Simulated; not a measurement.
C$_{2}$H$_{8}$GeS: molecular dynamics (part 1 of 3)

C$_{2}$H$_{8}$GeS, computed with RKS PBE0/def2-SVP.

It belongs to a series of runs on one base structure; here: dynamics from the highest image of the converged band.

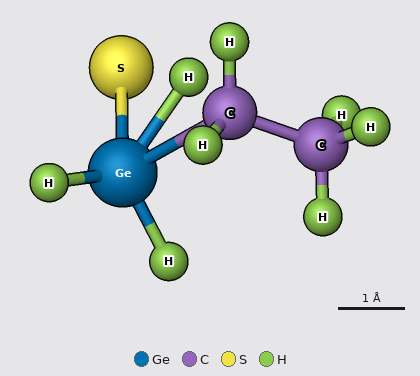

*The starting structure (ball-and-stick view, seen at a tilt). Sticks mark near contacts.*

Bond lengths as drawn: C–C 1.52 Å, C–Ge 2.21 Å, C–H 1.10 to 1.11 Å, Ge–H 1.54 to 1.76 Å and Ge–S 2.13 Å.

## Input
```yaml
crystal:
  periodic: [false, false, false]
  atoms:
    - { symbol: Ge, position_ang: [-1.393212, 0.553245, 0.809914] }
    - { symbol: C, position_ang: [0.590653, -0.288017, 0.314143] }
    - { symbol: C, position_ang: [0.772585, -0.576277, -1.165284] }
    - { symbol: S, position_ang: [-0.717375, 2.571195, 0.66242] }
    - { symbol: H, position_ang: [0.269195, 1.036689, 0.483145] }
    - { symbol: H, position_ang: [-1.675277, -0.106236, 2.177254] }
    - { symbol: H, position_ang: [-2.179194, -0.148258, -0.318418] }
    - { symbol: H, position_ang: [0.348727, -1.181036, 0.918515] }
    - { symbol: H, position_ang: [1.522475, 0.081263, 0.786623] }
    - { symbol: H, position_ang: [-0.102625, -1.089694, -1.589792] }
    - { symbol: H, position_ang: [1.652441, -1.211951, -1.349053] }
    - { symbol: H, position_ang: [0.911508, 0.358975, -1.729367] }
basis:
  gaussian: { orbitals: def2-SVP }
hamiltonian:
  xc: pbe0
md:
  timestep: 0.5
  n_steps: 200
  ensemble: nve
  temperature: 100.0
  initial_velocities: maxwell_boltzmann
  seed: 7862
```

Hardware: 2 threads of Arm Neoverse V2, 24 GiB of memory available, shared host.

Run as:
```bash
dft run input.yaml --threads 2 --pin off --max-ram 3072MiB --backend cpu --events-out ev --progress --plain --runs-dir out
```

## Log
```
Engine: dft, aarch64-unknown-linux-gnu
Functional definition: PBE0
  parameter a = 0.25
  parameter kappa = 0.804
  parameter beta = 0.06672455060314922
  exchange = (1 - a)*pbe_x(kappa = kappa, mu = beta*pi^2/3) + a*exact_x
  correlation = pbe_c(beta = beta)
1284 factors; integrals over basis functions are off by at most 3.2e-4 eV
mean field evaluation 1: about -69525.5630 eV, gradient 4.7e1 eV
mean field evaluation 2: about -69522.7873 eV, gradient 5.7e1 eV
mean field evaluation 4: about -69530.7466 eV, gradient 1.9e0 eV
mean field evaluation 8: about -69530.7675 eV, gradient 2.3e-1 eV
mean field evaluation 16: about -69530.7677 eV, gradient 3.5e-5 eV
mean field -69530.76765610 eV, -2555.2085817147 hartree, gradient 3.5e-5 eV, S^2 0.000000; 0 other end points of the search recorded, 0 dependent functions left out
the calculation of the forces begins
reference -69530.76768332 eV, -2555.2085827151 hartree; 34, 34 occupied and 84, 84 virtual orbitals, 1284 factors
md step     0: t =     0.00 fs  T =   100.0 K  F+E_penalty+E_count = -69530.76765610 eV  E_kin = 0.129260 eV  conserved = -69530.63839610 eV  (27 SCF iters)
these checks for a lower state are left out or cut short: starts, cluster_reference, orbital_swaps, neighbouring_geometries, increment
1284 factors; integrals over basis functions are off by at most 3.3e-4 eV
mean field -69530.76471131 eV, -2555.2084734954 hartree, gradient 1.0e-5 eV, S^2 0.000000; 0 other end points of the search recorded, 0 dependent functions left out
the calculation of the forces begins
reference -69530.76473856 eV, -2555.2084744969 hartree; 34, 34 occupied and 84, 84 virtual orbitals, 1284 factors
md step     1: t =     0.50 fs  T =    97.8 K  F+E_penalty+E_count = -69530.76471131 eV  E_kin = 0.126358 eV  conserved = -69530.63835360 eV  (25 SCF iters)
[... from here on the SCF iterations and repeated set-up lines of each step are left out, up to the last step ...]
md step     2: t =     1.00 fs  T =    91.6 K  F+E_penalty+E_count = -69530.75658511 eV  E_kin = 0.118357 eV  conserved = -69530.63822851 eV  (25 SCF iters)
md step     3: t =     1.50 fs  T =    82.9 K  F+E_penalty+E_count = -69530.74524792 eV  E_kin = 0.107190 eV  conserved = -69530.63805824 eV  (25 SCF iters)
md step     4: t =     2.00 fs  T =    73.9 K  F+E_penalty+E_count = -69530.73336214 eV  E_kin = 0.095463 eV  conserved = -69530.63789903 eV  (24 SCF iters)
md step     5: t =     2.50 fs  T =    66.2 K  F+E_penalty+E_count = -69530.72341322 eV  E_kin = 0.085609 eV  conserved = -69530.63780373 eV  (24 SCF iters)
md step     6: t =     3.00 fs  T =    61.2 K  F+E_penalty+E_count = -69530.71689096 eV  E_kin = 0.079090 eV  conserved = -69530.63780063 eV  (24 SCF iters)
md step     7: t =     3.50 fs  T =    58.8 K  F+E_penalty+E_count = -69530.71385556 eV  E_kin = 0.075975 eV  conserved = -69530.63788082 eV  (24 SCF iters)
md step     8: t =     4.00 fs  T =    58.1 K  F+E_penalty+E_count = -69530.71306993 eV  E_kin = 0.075066 eV  conserved = -69530.63800431 eV  (24 SCF iters)
md step     9: t =     4.50 fs  T =    57.6 K  F+E_penalty+E_count = -69530.71261531 eV  E_kin = 0.074497 eV  conserved = -69530.63811785 eV  (24 SCF iters)
md step    10: t =     5.00 fs  T =    56.1 K  F+E_penalty+E_count = -69530.71070815 eV  E_kin = 0.072530 eV  conserved = -69530.63817825 eV  (24 SCF iters)
md step    11: t =     5.50 fs  T =    52.8 K  F+E_penalty+E_count = -69530.70638026 eV  E_kin = 0.068215 eV  conserved = -69530.63816572 eV  (25 SCF iters)
md step    12: t =     6.00 fs  T =    47.7 K  F+E_penalty+E_count = -69530.69980015 eV  E_kin = 0.061713 eV  conserved = -69530.63808677 eV  (25 SCF iters)
md step    13: t =     6.50 fs  T =    41.9 K  F+E_penalty+E_count = -69530.69218081 eV  E_kin = 0.054212 eV  conserved = -69530.63796895 eV  (25 SCF iters)
md step    14: t =     7.00 fs  T =    36.8 K  F+E_penalty+E_count = -69530.68535851 eV  E_kin = 0.047509 eV  conserved = -69530.63784926 eV  (25 SCF iters)
md step    15: t =     7.50 fs  T =    33.6 K  F+E_penalty+E_count = -69530.68120785 eV  E_kin = 0.043444 eV  conserved = -69530.63776394 eV  (25 SCF iters)
md step    16: t =     8.00 fs  T =    33.5 K  F+E_penalty+E_count = -69530.68106589 eV  E_kin = 0.043327 eV  conserved = -69530.63773935 eV  (25 SCF iters)
md step    17: t =     8.50 fs  T =    36.8 K  F+E_penalty+E_count = -69530.68531710 eV  E_kin = 0.047533 eV  conserved = -69530.63778440 eV  (25 SCF iters)
md step    18: t =     9.00 fs  T =    42.8 K  F+E_penalty+E_count = -69530.69324862 eV  E_kin = 0.055360 eV  conserved = -69530.63788884 eV  (26 SCF iters)
md step    19: t =     9.50 fs  T =    50.4 K  F+E_penalty+E_count = -69530.70321581 eV  E_kin = 0.065192 eV  conserved = -69530.63802424 eV  (26 SCF iters)
md step    20: t =    10.00 fs  T =    58.0 K  F+E_penalty+E_count = -69530.71309138 eV  E_kin = 0.074939 eV  conserved = -69530.63815189 eV  (25 SCF iters)
md step    21: t =    10.50 fs  T =    63.9 K  F+E_penalty+E_count = -69530.72088715 eV  E_kin = 0.082657 eV  conserved = -69530.63823045 eV  (28 SCF iters)
md step    22: t =    11.00 fs  T =    67.4 K  F+E_penalty+E_count = -69530.72539263 eV  E_kin = 0.087162 eV  conserved = -69530.63823059 eV  (26 SCF iters)
md step    23: t =    11.50 fs  T =    68.5 K  F+E_penalty+E_count = -69530.72662909 eV  E_kin = 0.088484 eV  conserved = -69530.63814526 eV  (26 SCF iters)
md step    24: t =    12.00 fs  T =    68.0 K  F+E_penalty+E_count = -69530.72595238 eV  E_kin = 0.087957 eV  conserved = -69530.63799495 eV  (26 SCF iters)
md step    25: t =    12.50 fs  T =    68.0 K  F+E_penalty+E_count = -69530.72572553 eV  E_kin = 0.087902 eV  conserved = -69530.63782326 eV  (26 SCF iters)
md step    26: t =    13.00 fs  T =    70.4 K  F+E_penalty+E_count = -69530.72863848 eV  E_kin = 0.090957 eV  conserved = -69530.63768109 eV  (26 SCF iters)
md step    27: t =    13.50 fs  T =    76.8 K  F+E_penalty+E_count = -69530.73692214 eV  E_kin = 0.099317 eV  conserved = -69530.63760540 eV  (26 SCF iters)
md step    28: t =    14.00 fs  T =    88.3 K  F+E_penalty+E_count = -69530.75178567 eV  E_kin = 0.114185 eV  conserved = -69530.63760104 eV  (27 SCF iters)
md step    29: t =    14.50 fs  T =   105.0 K  F+E_penalty+E_count = -69530.77333965 eV  E_kin = 0.135700 eV  conserved = -69530.63763938 eV  (28 SCF iters)
md step    30: t =    15.00 fs  T =   126.4 K  F+E_penalty+E_count = -69530.80104382 eV  E_kin = 0.163373 eV  conserved = -69530.63767043 eV  (27 SCF iters)
md step    31: t =    15.50 fs  T =   152.3 K  F+E_penalty+E_count = -69530.83448739 eV  E_kin = 0.196843 eV  conserved = -69530.63764470 eV  (27 SCF iters)
md step    32: t =    16.00 fs  T =   183.1 K  F+E_penalty+E_count = -69530.87417174 eV  E_kin = 0.236638 eV  conserved = -69530.63753383 eV  (27 SCF iters)
md step    33: t =    16.50 fs  T =   220.2 K  F+E_penalty+E_count = -69530.92198106 eV  E_kin = 0.284638 eV  conserved = -69530.63734288 eV  (27 SCF iters)
md step    34: t =    17.00 fs  T =   266.2 K  F+E_penalty+E_count = -69530.98114280 eV  E_kin = 0.344026 eV  conserved = -69530.63711660 eV  (27 SCF iters)
md step    35: t =    17.50 fs  T =   323.9 K  F+E_penalty+E_count = -69531.05559317 eV  E_kin = 0.418653 eV  conserved = -69530.63694018 eV  (27 SCF iters)
md step    36: t =    18.00 fs  T =   396.0 K  F+E_penalty+E_count = -69531.14874240 eV  E_kin = 0.511808 eV  conserved = -69530.63693488 eV  (30 SCF iters)
md step    37: t =    18.50 fs  T =   483.1 K  F+E_penalty+E_count = -69531.26170751 eV  E_kin = 0.624459 eV  conserved = -69530.63724813 eV  (30 SCF iters)
md step    38: t =    19.00 fs  T =   582.7 K  F+E_penalty+E_count = -69531.39122360 eV  E_kin = 0.753212 eV  conserved = -69530.63801156 eV  (29 SCF iters)
md step    39: t =    19.50 fs  T =   687.5 K  F+E_penalty+E_count = -69531.52786775 eV  E_kin = 0.888616 eV  conserved = -69530.63925128 eV  (29 SCF iters)
md step    40: t =    20.00 fs  T =   785.4 K  F+E_penalty+E_count = -69531.65596733 eV  E_kin = 1.015240 eV  conserved = -69530.64072713 eV  (28 SCF iters)
md step    41: t =    20.50 fs  T =   863.1 K  F+E_penalty+E_count = -69531.75739556 eV  E_kin = 1.115600 eV  conserved = -69530.64179546 eV  (28 SCF iters)
md step    42: t =    21.00 fs  T =   912.4 K  F+E_penalty+E_count = -69531.82090878 eV  E_kin = 1.179368 eV  conserved = -69530.64154039 eV  (28 SCF iters)
md step    43: t =    21.50 fs  T =   940.0 K  F+E_penalty+E_count = -69531.85455267 eV  E_kin = 1.215066 eV  conserved = -69530.63948674 eV  (28 SCF iters)
md step    44: t =    22.00 fs  T =   970.3 K  F+E_penalty+E_count = -69531.89081849 eV  E_kin = 1.254210 eV  conserved = -69530.63660899 eV  (28 SCF iters)
md step    45: t =    22.50 fs  T =  1033.9 K  F+E_penalty+E_count = -69531.97159647 eV  E_kin = 1.336397 eV  conserved = -69530.63519899 eV  (27 SCF iters)
md step    46: t =    23.00 fs  T =  1144.8 K  F+E_penalty+E_count = -69532.11649940 eV  E_kin = 1.479754 eV  conserved = -69530.63674584 eV  (27 SCF iters)
md step    47: t =    23.50 fs  T =  1286.6 K  F+E_penalty+E_count = -69532.30319939 eV  E_kin = 1.663007 eV  conserved = -69530.64019238 eV  (27 SCF iters)
md step    48: t =    24.00 fs  T =  1422.5 K  F+E_penalty+E_count = -69532.48192182 eV  E_kin = 1.838742 eV  conserved = -69530.64318004 eV  (27 SCF iters)
md step    49: t =    24.50 fs  T =  1519.1 K  F+E_penalty+E_count = -69532.60799274 eV  E_kin = 1.963628 eV  conserved = -69530.64436516 eV  (28 SCF iters)
md step    50: t =    25.00 fs  T =  1561.0 K  F+E_penalty+E_count = -69532.66168971 eV  E_kin = 2.017760 eV  conserved = -69530.64392959 eV  (28 SCF iters)
md step    51: t =    25.50 fs  T =  1550.6 K  F+E_penalty+E_count = -69532.64701892 eV  E_kin = 2.004327 eV  conserved = -69530.64269161 eV  (25 SCF iters)
md step    52: t =    26.00 fs  T =  1500.4 K  F+E_penalty+E_count = -69532.58067635 eV  E_kin = 1.939361 eV  conserved = -69530.64131534 eV  (25 SCF iters)
md step    53: t =    26.50 fs  T =  1425.2 K  F+E_penalty+E_count = -69532.48234020 eV  E_kin = 1.842225 eV  conserved = -69530.64011522 eV  (25 SCF iters)
md step    54: t =    27.00 fs  T =  1338.8 K  F+E_penalty+E_count = -69532.36971021 eV  E_kin = 1.730540 eV  conserved = -69530.63917014 eV  (25 SCF iters)
md step    55: t =    27.50 fs  T =  1252.2 K  F+E_penalty+E_count = -69532.25705234 eV  E_kin = 1.618598 eV  conserved = -69530.63845388 eV  (26 SCF iters)
md step    56: t =    28.00 fs  T =  1174.0 K  F+E_penalty+E_count = -69532.15538031 eV  E_kin = 1.517462 eV  conserved = -69530.63791860 eV  (25 SCF iters)
md step    57: t =    28.50 fs  T =  1110.6 K  F+E_penalty+E_count = -69532.07303863 eV  E_kin = 1.435509 eV  conserved = -69530.63752987 eV  (25 SCF iters)
md step    58: t =    29.00 fs  T =  1066.7 K  F+E_penalty+E_count = -69532.01612619 eV  E_kin = 1.378851 eV  conserved = -69530.63727518 eV  (26 SCF iters)
md step    59: t =    29.50 fs  T =  1045.5 K  F+E_penalty+E_count = -69531.98862974 eV  E_kin = 1.351473 eV  conserved = -69530.63715671 eV  (26 SCF iters)
md step    60: t =    30.00 fs  T =  1048.4 K  F+E_penalty+E_count = -69531.99236005 eV  E_kin = 1.355178 eV  conserved = -69530.63718243 eV  (26 SCF iters)
md step    61: t =    30.50 fs  T =  1074.9 K  F+E_penalty+E_count = -69532.02682274 eV  E_kin = 1.389462 eV  conserved = -69530.63736047 eV  (26 SCF iters)
md step    62: t =    31.00 fs  T =  1122.9 K  F+E_penalty+E_count = -69532.08910266 eV  E_kin = 1.451401 eV  conserved = -69530.63770131 eV  (26 SCF iters)
md step    63: t =    31.50 fs  T =  1187.9 K  F+E_penalty+E_count = -69532.17373430 eV  E_kin = 1.535507 eV  conserved = -69530.63822703 eV  (26 SCF iters)
md step    64: t =    32.00 fs  T =  1263.7 K  F+E_penalty+E_count = -69532.27243767 eV  E_kin = 1.633456 eV  conserved = -69530.63898146 eV  (28 SCF iters)
md step    65: t =    32.50 fs  T =  1341.1 K  F+E_penalty+E_count = -69532.37358758 eV  E_kin = 1.733557 eV  conserved = -69530.64003092 eV  (28 SCF iters)
md step    66: t =    33.00 fs  T =  1408.0 K  F+E_penalty+E_count = -69532.46143680 eV  E_kin = 1.820000 eV  conserved = -69530.64143704 eV  (28 SCF iters)
md step    67: t =    33.50 fs  T =  1448.6 K  F+E_penalty+E_count = -69532.51558716 eV  E_kin = 1.872427 eV  conserved = -69530.64316023 eV  (28 SCF iters)
md step    68: t =    34.00 fs  T =  1444.7 K  F+E_penalty+E_count = -69532.51224644 eV  E_kin = 1.867394 eV  conserved = -69530.64485227 eV  (28 SCF iters)
md step    69: t =    34.50 fs  T =  1380.6 K  F+E_penalty+E_count = -69532.43019721 eV  E_kin = 1.784562 eV  conserved = -69530.64563499 eV  (28 SCF iters)
md step    70: t =    35.00 fs  T =  1253.3 K  F+E_penalty+E_count = -69532.26424145 eV  E_kin = 1.620029 eV  conserved = -69530.64421244 eV  (28 SCF iters)
md step    71: t =    35.50 fs  T =  1085.5 K  F+E_penalty+E_count = -69532.04313174 eV  E_kin = 1.403154 eV  conserved = -69530.63997823 eV  (29 SCF iters)
md step    72: t =    36.00 fs  T =   928.8 K  F+E_penalty+E_count = -69531.83530082 eV  E_kin = 1.200545 eV  conserved = -69530.63475589 eV  (29 SCF iters)
md step    73: t =    36.50 fs  T =   841.2 K  F+E_penalty+E_count = -69531.71976710 eV  E_kin = 1.087311 eV  conserved = -69530.63245646 eV  (28 SCF iters)
md step    74: t =    37.00 fs  T =   847.5 K  F+E_penalty+E_count = -69531.73053167 eV  E_kin = 1.095451 eV  conserved = -69530.63508088 eV  (25 SCF iters)
md step    75: t =    37.50 fs  T =   919.7 K  F+E_penalty+E_count = -69531.82893921 eV  E_kin = 1.188768 eV  conserved = -69530.64017170 eV  (25 SCF iters)
md step    76: t =    38.00 fs  T =  1000.6 K  F+E_penalty+E_count = -69531.93723447 eV  E_kin = 1.293334 eV  conserved = -69530.64390079 eV  (25 SCF iters)
md step    77: t =    38.50 fs  T =  1043.4 K  F+E_penalty+E_count = -69531.99345610 eV  E_kin = 1.348680 eV  conserved = -69530.64477645 eV  (25 SCF iters)
md step    78: t =    39.00 fs  T =  1031.1 K  F+E_penalty+E_count = -69531.97634812 eV  E_kin = 1.332765 eV  conserved = -69530.64358312 eV  (25 SCF iters)
md step    79: t =    39.50 fs  T =   971.2 K  F+E_penalty+E_count = -69531.89704451 eV  E_kin = 1.255404 eV  conserved = -69530.64164044 eV  (25 SCF iters)
md step    80: t =    40.00 fs  T =   882.5 K  F+E_penalty+E_count = -69531.78055800 eV  E_kin = 1.140742 eV  conserved = -69530.63981608 eV  (25 SCF iters)
md step    81: t =    40.50 fs  T =   784.4 K  F+E_penalty+E_count = -69531.65230934 eV  E_kin = 1.013856 eV  conserved = -69530.63845343 eV  (26 SCF iters)
md step    82: t =    41.00 fs  T =   692.0 K  F+E_penalty+E_count = -69531.53210948 eV  E_kin = 0.894528 eV  conserved = -69530.63758147 eV  (26 SCF iters)
md step    83: t =    41.50 fs  T =   615.7 K  F+E_penalty+E_count = -69531.43301242 eV  E_kin = 0.795909 eV  conserved = -69530.63710327 eV  (26 SCF iters)
md step    84: t =    42.00 fs  T =   561.2 K  F+E_penalty+E_count = -69531.36236286 eV  E_kin = 0.725471 eV  conserved = -69530.63689175 eV  (29 SCF iters)
md step    85: t =    42.50 fs  T =   531.2 K  F+E_penalty+E_count = -69531.32349229 eV  E_kin = 0.686657 eV  conserved = -69530.63683556 eV  (28 SCF iters)
md step    86: t =    43.00 fs  T =   526.4 K  F+E_penalty+E_count = -69531.31731399 eV  E_kin = 0.680458 eV  conserved = -69530.63685649 eV  (29 SCF iters)
md step    87: t =    43.50 fs  T =   546.6 K  F+E_penalty+E_count = -69531.34346902 eV  E_kin = 0.706546 eV  conserved = -69530.63692269 eV  (29 SCF iters)
md step    88: t =    44.00 fs  T =   590.9 K  F+E_penalty+E_count = -69531.40080756 eV  E_kin = 0.763752 eV  conserved = -69530.63705510 eV  (29 SCF iters)
md step    89: t =    44.50 fs  T =   657.4 K  F+E_penalty+E_count = -69531.48708968 eV  E_kin = 0.849761 eV  conserved = -69530.63732853 eV  (26 SCF iters)
md step    90: t =    45.00 fs  T =   742.7 K  F+E_penalty+E_count = -69531.59791075 eV  E_kin = 0.960054 eV  conserved = -69530.63785646 eV  (25 SCF iters)
md step    91: t =    45.50 fs  T =   840.4 K  F+E_penalty+E_count = -69531.72509391 eV  E_kin = 1.086335 eV  conserved = -69530.63875870 eV  (25 SCF iters)
md step    92: t =    46.00 fs  T =   940.0 K  F+E_penalty+E_count = -69531.85510409 eV  E_kin = 1.215007 eV  conserved = -69530.64009696 eV  (25 SCF iters)
md step    93: t =    46.50 fs  T =  1026.4 K  F+E_penalty+E_count = -69531.96849590 eV  E_kin = 1.326732 eV  conserved = -69530.64176379 eV  (26 SCF iters)
md step    94: t =    47.00 fs  T =  1082.1 K  F+E_penalty+E_count = -69532.04205351 eV  E_kin = 1.398725 eV  conserved = -69530.64332861 eV  (26 SCF iters)
md step    95: t =    47.50 fs  T =  1092.2 K  F+E_penalty+E_count = -69532.05575024 eV  E_kin = 1.411816 eV  conserved = -69530.64393461 eV  (25 SCF iters)
md step    96: t =    48.00 fs  T =  1054.4 K  F+E_penalty+E_count = -69532.00549838 eV  E_kin = 1.362949 eV  conserved = -69530.64254917 eV  (28 SCF iters)
md step    97: t =    48.50 fs  T =   988.8 K  F+E_penalty+E_count = -69531.91703995 eV  E_kin = 1.278073 eV  conserved = -69530.63896701 eV  (28 SCF iters)
md step    98: t =    49.00 fs  T =   937.3 K  F+E_penalty+E_count = -69531.84649431 eV  E_kin = 1.211521 eV  conserved = -69530.63497303 eV  (28 SCF iters)
md step    99: t =    49.50 fs  T =   943.4 K  F+E_penalty+E_count = -69531.85310311 eV  E_kin = 1.219481 eV  conserved = -69530.63362189 eV  (29 SCF iters)
md step   100: t =    50.00 fs  T =  1021.5 K  F+E_penalty+E_count = -69531.95654684 eV  E_kin = 1.320410 eV  conserved = -69530.63613647 eV  (28 SCF iters)
md step   101: t =    50.50 fs  T =  1145.0 K  F+E_penalty+E_count = -69532.12046057 eV  E_kin = 1.480041 eV  conserved = -69530.64041975 eV  (28 SCF iters)
md step   102: t =    51.00 fs  T =  1266.9 K  F+E_penalty+E_count = -69532.28111641 eV  E_kin = 1.637568 eV  conserved = -69530.64354807 eV  (28 SCF iters)
md step   103: t =    51.50 fs  T =  1349.6 K  F+E_penalty+E_count = -69532.38888237 eV  E_kin = 1.744475 eV  conserved = -69530.64440776 eV  (28 SCF iters)
md step   104: t =    52.00 fs  T =  1379.1 K  F+E_penalty+E_count = -69532.42620754 eV  E_kin = 1.782604 eV  conserved = -69530.64360332 eV  (29 SCF iters)
md step   105: t =    52.50 fs  T =  1360.6 K  F+E_penalty+E_count = -69532.40091756 eV  E_kin = 1.758768 eV  conserved = -69530.64215003 eV  (28 SCF iters)
md step   106: t =    53.00 fs  T =  1308.5 K  F+E_penalty+E_count = -69532.33207138 eV  E_kin = 1.691352 eV  conserved = -69530.64071923 eV  (28 SCF iters)
md step   107: t =    53.50 fs  T =  1238.0 K  F+E_penalty+E_count = -69532.23979051 eV  E_kin = 1.600221 eV  conserved = -69530.63956986 eV  (26 SCF iters)
```

The PBE0/def2-SVP dynamics run behind this (12 atoms in its input) took 11 min of wall time on 2 threads of Arm Neoverse V2. The machine was shared with other jobs. The program was a development build.
